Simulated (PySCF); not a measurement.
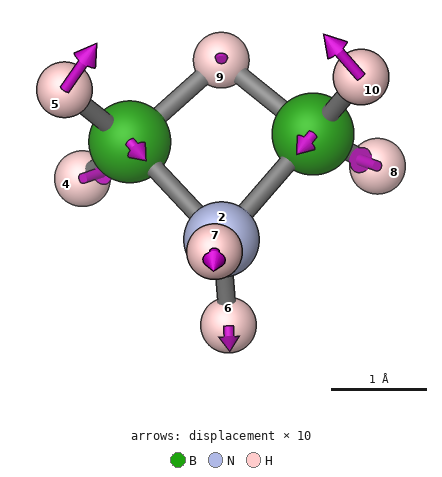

A relaxation of B2NH7. The starting structure is drawn; purple arrows show the displacements, magnified 10 times. The two geometries are superimposed by the best rigid fit.

Style: ball-and-stick. Shown at a tilt.

The start comes from GFN2-xTB.

Theory: PBE0-D3(BJ)/def2-SVP geometry optimisation, gas phase in PySCF 2.14.0, density-fitted response routines. 

### Atoms of which element are displaced furthest, and by how much?

Hydrogen: up to 0.064 Å, against 0.038 Å for nitrogen.

### What did the optimiser do to the structure, and how much energy did it gain?

The atom that moves furthest after the best rigid fit is an H atom (0.064 Å). By element the largest moves are H 0.064 Å, N 0.038 Å, B 0.031 Å. Among the contacts that change: B–H 1.179 → 1.208 Å, B–H 1.337 → 1.349 Å, H–N 1.010 → 1.014 Å. Bond angles that change, for instance: H–B–H 107.1° → 103.5°, B–H–B 92.8° → 89.6°, N–B–H 95.0° → 97.4°. Over 4 geometry steps the energy falls by 0.095 eV. Largest force component: 0.77 eV/Å at the start, 0.011 eV/Å at the end. The run took about 12 core-seconds on a shared host.
